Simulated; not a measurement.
# SnH₂Cl₂O: geometry relaxation (part 1 of 2)

The run: geometry relaxation of SnH₂Cl₂O. Method and program: RKS B3LYP/def2-SVP.

It belongs to a series of runs on one base structure; here: start relaxed. Figures and captions count atoms from 1; the log counts them from 0 in places.

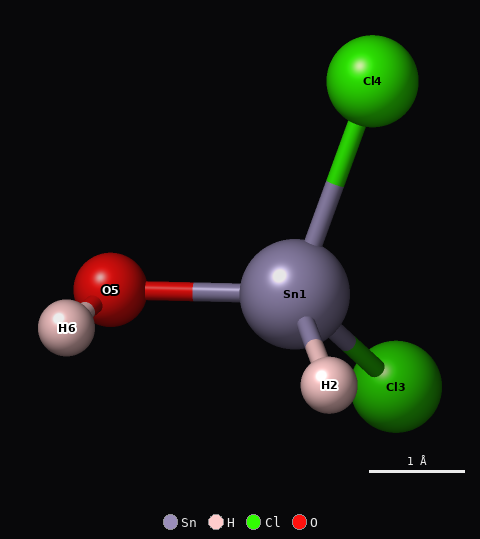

The structure as given in the input (ball-and-stick view, seen at a tilt; atoms are numbered from 1 in the order of the input). Sticks mark near contacts. Bond lengths as drawn: Cl–Sn 2.41 Å, H–O 1.01 Å, H–Sn 1.74 Å and O–Sn 1.96 Å.

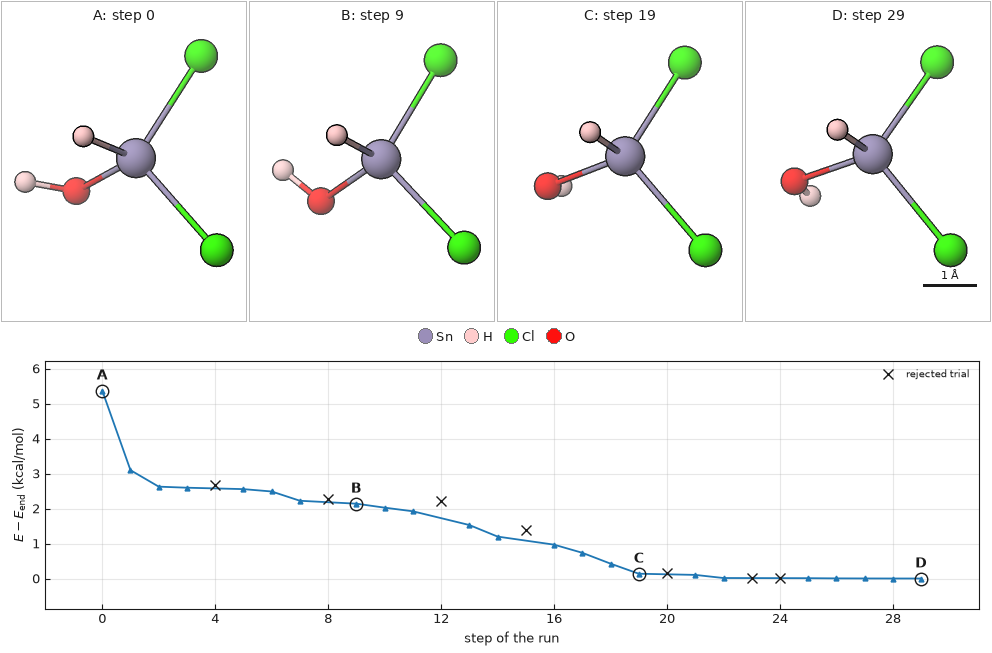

Frames of the relaxation (ball-and-stick view, seen at a tilt) above the curves, on which the letters mark them (the first geometry is step 0 here and step 1 in the log).

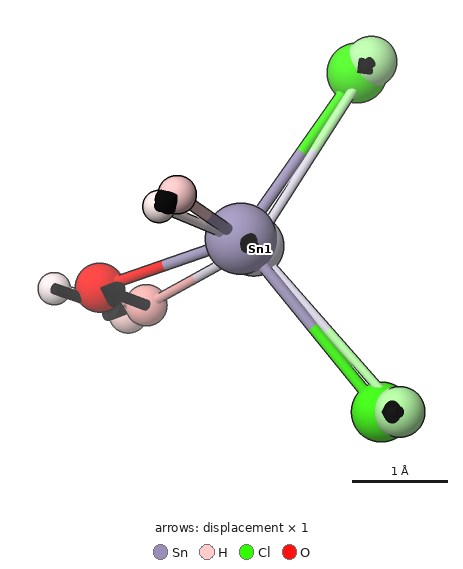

Start (faint) and end (solid) with the displacements as black arrows, at true length (ball-and-stick view, seen at a tilt). The two geometries are laid on each other by the best rigid fit. After 29 geometry steps the energy has fallen by 5.37 kcal/mol. Largest force component: 1.4 eV/Å at the start, 0.0014 eV/Å at the end. The line search rejected the trial steps at points 4, 8, 12, 15, 20, 23, 24 (counted from 0) and went back. The largest move after the best rigid fit is that of H6, 1.04 Å. Largest moves by element: H 1.04 Å, O 0.70 Å, Cl 0.30 Å, Sn 0.25 Å. Among the contacts that change: Sn1–Cl3 2.410 → 2.358 Å, O5–H6 1.010 → 0.969 Å, Sn1–H2 1.740 → 1.703 Å, Sn1–O5 1.959 → 1.975 Å. Among the angles that change: Sn1–O5–H6 109.5° → 113.0°, Cl3–Sn1–Cl4 109.5° → 106.6°, H2–Sn1–Cl3 109.4° → 112.2°. (Atoms are counted from 1 in the order of the input.)

These pictures come from the run below.

Input file:
```yaml
crystal:
  periodic: [false, false, false]
  atoms:
    - { symbol: Sn, position_ang: [0.0, 0.0, 0.0] }
    - { symbol: H, position_ang: [0.0, 0.0, 1.74] }
    - { symbol: Cl, position_ang: [2.2726, 0.0, -0.8025] }
    - { symbol: Cl, position_ang: [-1.1351, 1.9666, -0.8025] }
    - { symbol: O, position_ang: [-0.9232, -1.5994, -0.6527] }
    - { symbol: H, position_ang: [-1.3778, -2.065, 0.1197] }
basis:
  gaussian: { orbitals: def2-SVP }
hamiltonian:
  xc: b3lyp
relax:
  f_tol: 0.02
  max_steps: 40
```

Launch command:
```bash
dft run input.yaml --threads 2 --pin off --max-ram 3072MiB --backend cpu --events-out ev --progress --plain --runs-dir out
```

Log:
```
The last accepted step is kept in [file] (removed where the run ends without a failure and the disk answers)
Engine: dft, aarch64-unknown-linux-gnu
Functional definition: B3LYP
  parameter a0 = 0.2
  parameter ax = 0.72
  parameter ac = 0.81
  exchange = (1 - a0 - ax)*slater_x + ax*b88_x + a0*exact_x
  correlation = (1 - ac)*vwn_rpa_c + ac*lyp_c
956 factors; integrals over basis functions are off by at most 4.1e-4 eV
mean field evaluation 1: about -32945.8899 eV, gradient 5.5e1 eV
mean field evaluation 2: about -32909.8346 eV, gradient 1.4e2 eV
mean field evaluation 4: about -32951.4948 eV, gradient 9.4e0 eV
mean field evaluation 8: about -32951.7248 eV, gradient 6.2e-2 eV
mean field -32951.72484470 eV, -1210.9535525614 hartree, gradient 2.7e-5 eV, S^2 0.000000; 0 other end points of the search recorded, 0 dependent functions left out
the calculation of the forces begins
reference -32951.72508943 eV, -1210.9535615551 hartree; 33, 33 occupied and 53, 53 virtual orbitals, 956 factors
relax step   1: F+E_penalty+E_count = -32951.72484470 eV  Δ(F+E_penalty+E_count) = +0.000e0 eV  max|allowed force component| = 1.389e0 eV/Å  Δτ_max = 0.0000 Å  (24 SCF iters, accepted)
these checks for a lower state are left out or cut short: starts, cluster_reference, orbital_swaps, neighbouring_geometries, increment
956 factors; integrals over basis functions are off by at most 4.3e-4 eV
mean field evaluation 16: about -32951.7206 eV, gradient 8.5e0 eV
mean field -32951.82348187 eV, -1210.9571774107 hartree, gradient 1.4e-5 eV, S^2 0.000000; 0 other end points of the search recorded, 0 dependent functions left out
[... from here on the field's lines of each further geometry are left out, up to the last ...]
relax step   2: F+E_penalty+E_count = -32951.82348187 eV  Δ(F+E_penalty+E_count) = -9.864e-2 eV  max|allowed force component| = 6.138e-1 eV/Å  Δτ_max = 0.1339 Å  (27 SCF iters, accepted)
relax step   3: F+E_penalty+E_count = -32951.84389785 eV  Δ(F+E_penalty+E_count) = -2.042e-2 eV  max|allowed force component| = 1.439e-1 eV/Å  Δτ_max = 0.0399 Å  (28 SCF iters, accepted)
relax step   4: F+E_penalty+E_count = -32951.84521513 eV  Δ(F+E_penalty+E_count) = -1.317e-3 eV  max|allowed force component| = 5.061e-2 eV/Å  Δτ_max = 0.0254 Å  (28 SCF iters, accepted)
relax step   5: F+E_penalty+E_count = -32951.84184363 eV  Δ(F+E_penalty+E_count) = +3.372e-3 eV  max|allowed force component| = 5.660e-1 eV/Å  Δτ_max = 0.0766 Å  (28 SCF iters, rejected (line search))
relax step   6: F+E_penalty+E_count = -32951.84696230 eV  Δ(F+E_penalty+E_count) = -1.747e-3 eV  max|allowed force component| = 2.907e-2 eV/Å  Δτ_max = 0.0377 Å  (28 SCF iters, accepted)
relax step   7: F+E_penalty+E_count = -32951.84988827 eV  Δ(F+E_penalty+E_count) = -2.926e-3 eV  max|allowed force component| = 3.307e-1 eV/Å  Δτ_max = 0.0982 Å  (28 SCF iters, accepted)
relax step   8: F+E_penalty+E_count = -32951.86138549 eV  Δ(F+E_penalty+E_count) = -1.150e-2 eV  max|allowed force component| = 6.101e-2 eV/Å  Δτ_max = 0.1500 Å  (28 SCF iters, accepted)
relax step   9: F+E_penalty+E_count = -32951.85972631 eV  Δ(F+E_penalty+E_count) = +1.659e-3 eV  max|allowed force component| = 6.446e-1 eV/Å  Δτ_max = 0.1028 Å  (30 SCF iters, rejected (line search))
relax step  10: F+E_penalty+E_count = -32951.86501423 eV  Δ(F+E_penalty+E_count) = -3.629e-3 eV  max|allowed force component| = 4.066e-2 eV/Å  Δτ_max = 0.0514 Å  (30 SCF iters, accepted)
relax step  11: F+E_penalty+E_count = -32951.86993037 eV  Δ(F+E_penalty+E_count) = -4.916e-3 eV  max|allowed force component| = 2.164e-1 eV/Å  Δτ_max = 0.1000 Å  (30 SCF iters, accepted)
relax step  12: F+E_penalty+E_count = -32951.87442443 eV  Δ(F+E_penalty+E_count) = -4.494e-3 eV  max|allowed force component| = 2.663e-1 eV/Å  Δτ_max = 0.1500 Å  (29 SCF iters, accepted)
relax step  13: F+E_penalty+E_count = -32951.86184950 eV  Δ(F+E_penalty+E_count) = +1.257e-2 eV  max|allowed force component| = 4.950e-1 eV/Å  Δτ_max = 0.1999 Å  (28 SCF iters, rejected (line search))
relax step  14: F+E_penalty+E_count = -32951.89145610 eV  Δ(F+E_penalty+E_count) = -1.703e-2 eV  max|allowed force component| = 2.415e-1 eV/Å  Δτ_max = 0.0999 Å  (28 SCF iters, accepted)
relax step  15: F+E_penalty+E_count = -32951.90577505 eV  Δ(F+E_penalty+E_count) = -1.432e-2 eV  max|allowed force component| = 2.189e-1 eV/Å  Δτ_max = 0.1000 Å  (29 SCF iters, accepted)
relax step  16: F+E_penalty+E_count = -32951.89736443 eV  Δ(F+E_penalty+E_count) = +8.411e-3 eV  max|allowed force component| = 1.241e0 eV/Å  Δτ_max = 0.1448 Å  (27 SCF iters, rejected (line search))
relax step  17: F+E_penalty+E_count = -32951.91578241 eV  Δ(F+E_penalty+E_count) = -1.001e-2 eV  max|allowed force component| = 1.608e-1 eV/Å  Δτ_max = 0.0724 Å  (29 SCF iters, accepted)
relax step  18: F+E_penalty+E_count = -32951.92586312 eV  Δ(F+E_penalty+E_count) = -1.008e-2 eV  max|allowed force component| = 1.484e-1 eV/Å  Δτ_max = 0.0750 Å  (29 SCF iters, accepted)
relax step  19: F+E_penalty+E_count = -32951.93929695 eV  Δ(F+E_penalty+E_count) = -1.343e-2 eV  max|allowed force component| = 1.381e-1 eV/Å  Δτ_max = 0.1125 Å  (28 SCF iters, accepted)
relax step  20: F+E_penalty+E_count = -32951.95179077 eV  Δ(F+E_penalty+E_count) = -1.249e-2 eV  max|allowed force component| = 9.202e-2 eV/Å  Δτ_max = 0.1687 Å  (29 SCF iters, accepted)
relax step  21: F+E_penalty+E_count = -32951.95124546 eV  Δ(F+E_penalty+E_count) = +5.453e-4 eV  max|allowed force component| = 9.177e-2 eV/Å  Δτ_max = 0.0414 Å  (31 SCF iters, rejected (line search))
relax step  22: F+E_penalty+E_count = -32951.95325080 eV  Δ(F+E_penalty+E_count) = -1.460e-3 eV  max|allowed force component| = 7.083e-2 eV/Å  Δτ_max = 0.0207 Å  (31 SCF iters, accepted)
relax step  23: F+E_penalty+E_count = -32951.95711584 eV  Δ(F+E_penalty+E_count) = -3.865e-3 eV  max|allowed force component| = 1.575e-2 eV/Å  Δτ_max = 0.1000 Å  (30 SCF iters, accepted)
relax step  24: F+E_penalty+E_count = -32951.95693798 eV  Δ(F+E_penalty+E_count) = +1.779e-4 eV  max|allowed force component| = 2.646e-1 eV/Å  Δτ_max = 0.0501 Å  (31 SCF iters, rejected (line search))
relax step  25: F+E_penalty+E_count = -32951.95701624 eV  Δ(F+E_penalty+E_count) = +9.960e-5 eV  max|allowed force component| = 2.062e-1 eV/Å  Δτ_max = 0.0240 Å  (31 SCF iters, rejected (line search))
relax step  26: F+E_penalty+E_count = -32951.95732639 eV  Δ(F+E_penalty+E_count) = -2.106e-4 eV  max|allowed force component| = 6.814e-3 eV/Å  Δτ_max = 0.0116 Å  (31 SCF iters, accepted)
relax step  27: F+E_penalty+E_count = -32951.95757031 eV  Δ(F+E_penalty+E_count) = -2.439e-4 eV  max|allowed force component| = 9.717e-2 eV/Å  Δτ_max = 0.0515 Å  (31 SCF iters, accepted)
relax step  28: F+E_penalty+E_count = -32951.95765611 eV  Δ(F+E_penalty+E_count) = -8.580e-5 eV  max|allowed force component| = 2.014e-2 eV/Å  Δτ_max = 0.0099 Å  (25 SCF iters, accepted)
relax step  29: F+E_penalty+E_count = -32951.95771034 eV  Δ(F+E_penalty+E_count) = -5.422e-5 eV  max|allowed force component| = 2.254e-2 eV/Å  Δτ_max = 0.0061 Å  (24 SCF iters, accepted)
the calculation of the forces begins
reference -32951.95796245 eV, -1210.9621194806 hartree; 33, 33 occupied and 53, 53 virtual orbitals, 956 factors
relax step  30: F+E_penalty+E_count = -32951.95772228 eV  Δ(F+E_penalty+E_count) = -1.194e-5 eV  max|allowed force component| = 1.406e-3 eV/Å  Δτ_max = 0.0027 Å  (24 SCF iters, accepted)
956 factors; integrals over basis functions are off by at most 4.2e-4 eV
mean field evaluation 224: about -32951.9264 eV, gradient 4.3e-1 eV
mean field -32951.95772228 eV, -1210.9621106546 hartree, gradient 1.2e-5 eV, S^2 0.000000; 1 other end points of the search recorded, 0 dependent functions left out
the calculation of the forces begins
reference -32951.95796245 eV, -1210.9621194806 hartree; 33, 33 occupied and 53, 53 virtual orbitals, 956 factors
Total energy: -32951.95796245 eV, -1210.9621194806 hartree
Atom 0 at     0.004674     0.004740     0.244125 Å, force    -0.000563    -0.000914     0.000567 eV/Å
Atom 1 at     0.305044     0.231502     1.905049 Å, force    -0.000212    -0.000055    -0.001406 eV/Å
Atom 2 at     1.995531    -0.123066    -1.012233 Å, force     0.000019    -0.000151     0.000049 eV/Å
Atom 3 at    -1.264354     1.763223    -0.680860 Å, force    -0.000060     0.000284     0.000171 eV/Å
Atom 4 at    -0.995383    -1.685920     0.034483 Å, force     0.000252     0.000196     0.001315 eV/Å
Atom 5 at    -1.209012    -1.888278    -0.888564 Å, force     0.000565     0.000640    -0.000696 eV/Å
Dipole moment:    -0.037368    -0.090283     0.153669 e Å
```

Trajectory as extended XYZ (Å, eV, eV/Å), 30 frames, from step=1 to step=30:
```
6
Properties=species:S:1:pos:R:3:forces:R:3 step=1 energy=-32951.72484
Sn    0.0000    0.0000    0.0000    0.5790   0.9415   0.2967
H     0.0000    0.0000    1.7400    0.0432   0.0796  -0.2957
Cl    2.2726    0.0000   -0.8025   -0.8029  -0.0060   0.1744
Cl   -1.1351    1.9666   -0.8025    0.3778  -0.6217   0.1658
O    -0.9232   -1.5994   -0.6527   -0.9863  -1.1951   1.0479
H    -1.3778   -2.0650    0.1197    0.7893   0.8018  -1.3890
6
Properties=species:S:1:pos:R:3:forces:R:3 step=2 energy=-32951.82348
Sn   -0.0032    0.0034    0.0823   -0.1181  -0.1774   0.0233
H     0.0483    0.0968    1.7828   -0.0330  -0.0541   0.1290
Cl    2.1392   -0.0051   -0.8130    0.4067  -0.0364  -0.1386
Cl   -1.0675    1.8773   -0.7986   -0.2207   0.3028  -0.1168
O    -0.9007   -1.5927   -0.6795   -0.2968  -0.2848   0.6138
H    -1.3796   -2.0774    0.0280    0.2619   0.2499  -0.5107
6
Properties=species:S:1:pos:R:3:forces:R:3 step=3 energy=-32951.84390
Sn    0.0077    0.0115    0.0699   -0.0381  -0.0692  -0.0144
H     0.0371    0.0727    1.7821    0.0054   0.0032   0.0008
Cl    2.1781   -0.0102   -0.8201    0.0158  -0.0046  -0.0075
Cl   -1.0989    1.8932   -0.8018   -0.0162   0.0207  -0.0055
O    -0.8891   -1.6016   -0.6575   -0.0262  -0.0169   0.1439
H    -1.3985   -2.0633    0.0294    0.0594   0.0667  -0.1174
6
Properties=species:S:1:pos:R:3:forces:R:3 step=4 energy=-32951.84522
Sn    0.0103    0.0088    0.0716    0.0040  -0.0075  -0.0041
H     0.0429    0.0756    1.7837    0.0034   0.0026  -0.0020
Cl    2.1809   -0.0099   -0.8213   -0.0089  -0.0010  -0.0006
Cl   -1.1075    1.8869   -0.7996   -0.0040   0.0025   0.0014
O    -0.8728   -1.6098   -0.6519   -0.0001  -0.0167   0.0506
H    -1.4173   -2.0495    0.0194    0.0057   0.0200  -0.0454
6
Properties=species:S:1:pos:R:3:forces:R:3 step=5 energy=-32951.84184 accepted=F
Sn    0.0220    0.0085    0.0793   -0.0430  -0.0683   0.0374
H     0.0552    0.0822    1.7899    0.0188   0.0240   0.0116
Cl    2.1830   -0.0020   -0.8317   -0.0110  -0.0042  -0.0024
Cl   -1.1199    1.8709   -0.7960   -0.0115   0.0048  -0.0044
O    -0.8305   -1.6366   -0.6153    0.5660   0.2829  -0.5454
H    -1.4734   -2.0207   -0.0242   -0.5193  -0.2392   0.5032
```

The B3LYP/def2-SVP relaxation behind this (6 atoms in its input) needed 69 s on 2 threads of Arm Neoverse V1, with a peak memory of 0.19 GiB. The host was shared, so the time is rough. The program was a development build.
